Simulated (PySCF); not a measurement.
C5H6, SMILES `C1=CCC=C1`.

Method: PBE/6-311+G**; geometry: GFN2-xTB; program: PySCF. No frequency check shows the geometry to be a minimum.

Coordinates in Å:

```
C1       0.9851    0.7241    0.0001
C2      -0.2790    1.1654   -0.0003
C3      -1.2123   -0.0001    0.0004
C4      -0.2788   -1.1654   -0.0001
C5       0.9853   -0.7239    0.0000
H6       1.8783    1.3232    0.0006
H7      -0.6171    2.1854   -0.0006
H8      -1.8622   -0.0001    0.8779
H9      -1.8623   -0.0001   -0.8776
H10     -0.6168   -2.1854   -0.0005
H11      1.8785   -1.3229   -0.0002
```

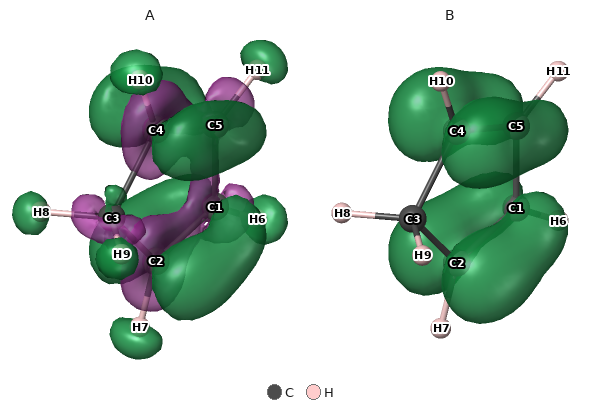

The Fukui function f⁻ from two separate SCF calculations and the density of the HOMO, at ±0.03 e/Å³ (green positive, purple negative).

Which panel is which, and how good is the frozen-orbital picture?

Answer. A is f⁻ (it has negative regions), B the HOMO density. The HOMO lies on C2 and C4 (28 % each) and C1 and C5 (16 % each); f⁻ (Hirshfeld-condensed) is largest on C2 and C4 (0.17 each) and C1 and C5 (0.12 each); the vertical ionisation energy is 8.47 eV (the stability of the cation's solution wasn't checked). Relaxation shifts 27 % of the electron between atoms. The orbital energy is −5.35 eV.

Cost of the run: 81 s on 1 thread of Intel(R) Xeon(R) 6975P-C (Granite Rapids), with other jobs on the host, peak memory 0.58 GiB.
